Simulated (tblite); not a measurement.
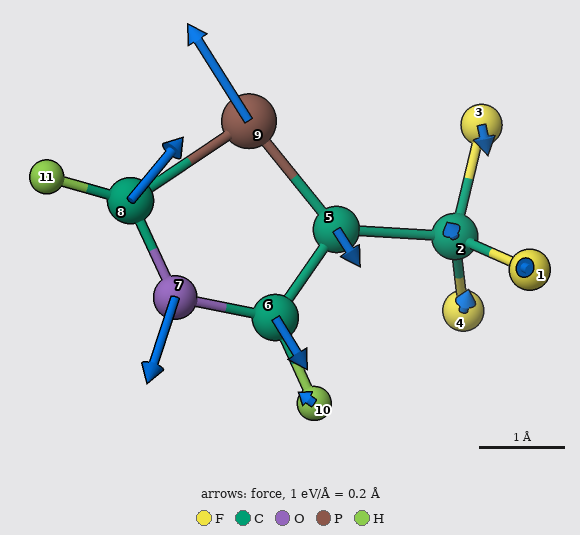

Starting geometry of C4H2F3OP with the computed forces as blue arrows. A ball-and-stick model, seen at a tilt.

All numbers below come from tblite 0.8.0, GFN2-xTB geometry optimisation, gas phase. 

Question: What follows when this structure is relaxed?

Answer: It isn't relaxed: the largest force vector, on P9, is 6.88 eV/Å. The final displacements follow the starting forces only in part (cosine between the two patterns 0.71). The atom that moves furthest after the best rigid fit is C8 (0.18 Å). By element the largest moves are C 0.18 Å, H 0.16 Å, P 0.15 Å, F 0.11 Å, O 0.11 Å. Among the contacts that change: C8–P9 1.850 → 1.712 Å, C5–P9 1.646 → 1.775 Å, O7–C8 1.261 → 1.338 Å, C2–F3 1.394 → 1.339 Å. Bond angles that change, for instance: O7–C8–P9 99.3° → 116.4°, O7–C8–H11 127.6° → 115.0°, C6–O7–C8 123.0° → 111.6°. The energy falls by 37.6 kcal/mol in 26 geometry steps. The run took 0.15 s on 1 thread of Arm Neoverse V1, with other jobs on the host.
